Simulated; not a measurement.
```
atom    x (Å)    y (Å)    z (Å)
  Br  -1.2091  -0.4249   2.0962
  Zr   0.0100  -0.0147  -0.0082
  Br   2.2767  -0.9733   0.1540
  Br  -1.1982  -1.0751  -1.8789
  Br   0.1704   2.4144  -0.4045
```

Geometry: PBE0-D4/def2-TZVP; core potentials replace the inner electrons of Zr.

The calculation used an electronic-structure code, RKS PBE0-D4/def2-TZVPP.

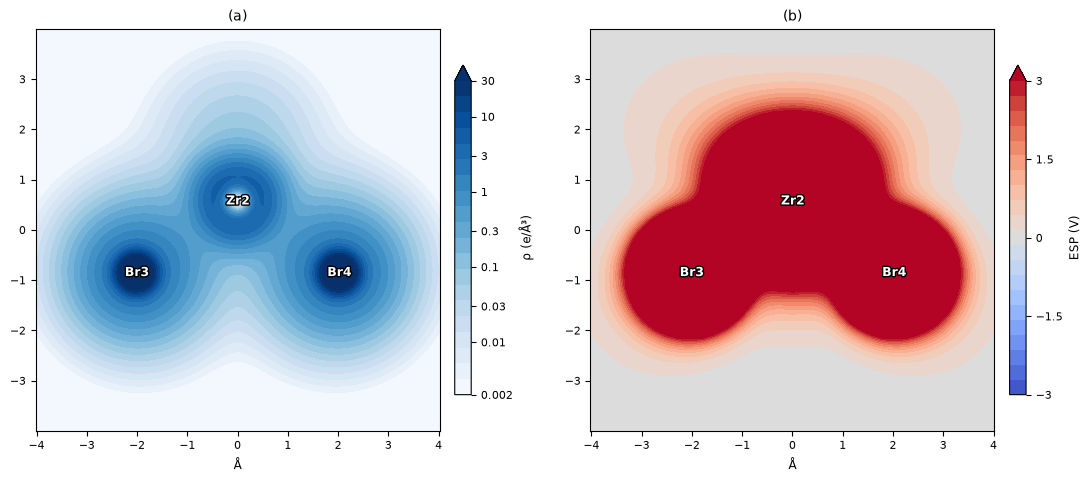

Br₄Zr (SMILES [Br][Zr]([Br])([Br])[Br]). (a) electron density; (b) molecular electrostatic potential on the plane of atoms Br3, Zr2 and Br4.

**Read the bonding off the picture.**

The plane passes through Zr and Br nuclei.
Zr–Br (2.47 Å): ρ is about 0.57 e/Å³ halfway.
The potential has no marked negative region in this plane.

A run of the PBE0-D4/def2-TZVPP single point behind this (5 atoms in its input) took 20 s (wall time) on 2 threads of AMD EPYC 7R13. The host was shared, so the time is rough. The program was a development build.
